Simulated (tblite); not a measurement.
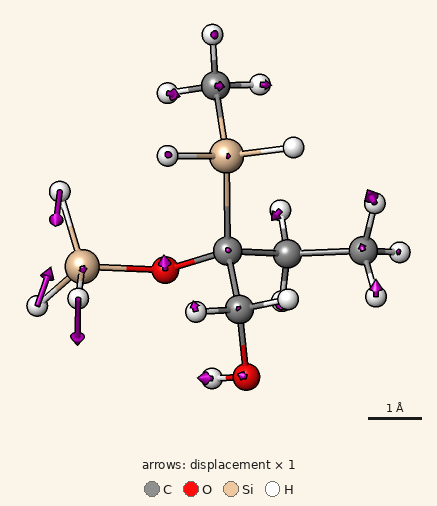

A relaxation of C₅H₁₆O₂Si₂. The starting structure is drawn; purple arrows show the displacements, at their true length. The two geometries are superimposed by the best rigid fit.

The picture is a ball-and-stick view, seen at a tilt.

Computed with GFN2-xTB geometry optimisation, gas phase (tblite). 

Q: Atoms of which element are displaced furthest, and by how much?

A: Hydrogen: up to 1.21 Å, against 0.36 Å for oxygen.

Q: What happened in the run?

A: The energy falls by 0.439 eV in 223 geometry steps. The largest move after the best rigid fit is that of an H atom, 1.21 Å. By element the largest moves are H 1.21 Å, O 0.36 Å, C 0.21 Å, Si 0.16 Å. Some distances before and after: C–Si 2.023 → 1.926 Å, O–Si 1.671 → 1.608 Å, C–O 1.470 → 1.425 Å, C–C 1.572 → 1.530 Å. Bond angles that change, for instance: C–O–Si 125.3° → 136.4°, O–Si–H 108.6° → 98.7°, O–C–Si 116.9° → 107.2°. Among other motions, groups turn about C–O by about 30°.

Timing: the GFN2-xTB geometry optimisation behind this (25 atoms in its input) took 4.1 s on one thread of Arm Neoverse N1, with a peak memory of 0.19 GiB. The host was shared with other jobs, which can slow a run.
